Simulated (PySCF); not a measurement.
**C$_{3}$H$_{12}$SSi$_{2}$: density, localisation and related maps**

Input file:

```
{"job": {"kind": "nmr", "xc": "PBE0", "basis": "pcSseg-1"}, "charge": 0, "multiplicity": 1}
Si     0.251882     0.242629     0.475208
C      1.267571    -1.110377    -0.336474
C      0.826678     0.557030     2.229885
C      0.319740     1.814876    -0.544592
S     -1.819295    -0.395228     0.694105
Si    -2.218074    -1.168500    -1.260090
H      0.952766    -1.295568    -1.375300
H      2.330217    -0.817960    -0.358561
H      1.180074    -2.055499     0.220675
H      1.863410     0.930578     2.232920
H      0.789454    -0.366912     2.826681
H      0.191493     1.308776     2.722996
H     -0.288913     2.607307    -0.082981
H     -0.054759     1.647924    -1.566053
H      1.358627     2.175351    -0.619090
H     -1.745269    -0.232650    -2.327158
H     -3.696224    -1.331320    -1.366235
H     -1.565717    -2.493546    -1.488198
```

Launched as:

```sh
OMP_NUM_THREADS=1 python probes_run.py task.json out
```

Geometry: PBE0-D3(BJ)/def2-SVP.

These are results of PySCF, PBE0/pcSseg-1, SCF density, gas phase, non-relativistic, not measurements.

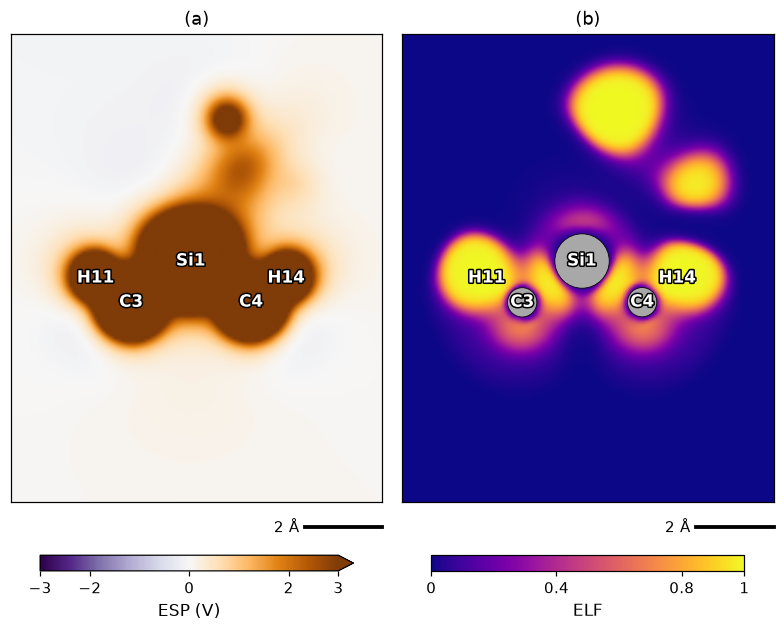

Figure 1. (a) molecular electrostatic potential; (b) ELF on the plane of atoms C3, Si1 and C4. Grey discs cover the atomic cores in the ELF map.

Question: What does the map show?

Answer: The plane passes through Si, C and H nuclei. C–Si (1.87 Å): the ELF peaks at about 0.95 between the atoms; a shared electron pair. C–H (1.10 Å): the ELF climbs to about 1 towards the hydrogen, as it does in any bond to H (an ordinary covalent bond to hydrogen). The potential has no marked negative region in this plane.

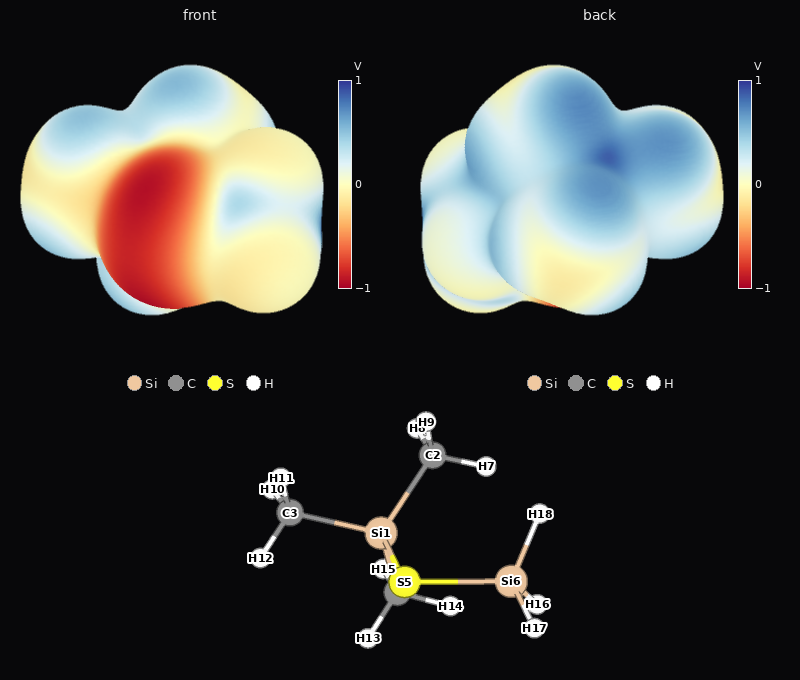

Figure 2. The molecular electrostatic potential painted on the density surface at 0.001 e/bohr³, seen from the front and from behind; red is negative and blue positive. The bare structure is drawn below in the same view.

Question: Where is the surface potential most negative and most positive?

Answer: The most negative region (about −0.9 V) lies over S5, the most positive (about +0.8 V) over Si1 and Si6.

Time and hardware: the PBE0/pcSseg-1 NMR shielding run behind this (18 atoms in its input) took 35 s on one thread of Arm Neoverse V1, with a peak memory of 1.1 GiB. The host was shared with other jobs, which can slow a run.
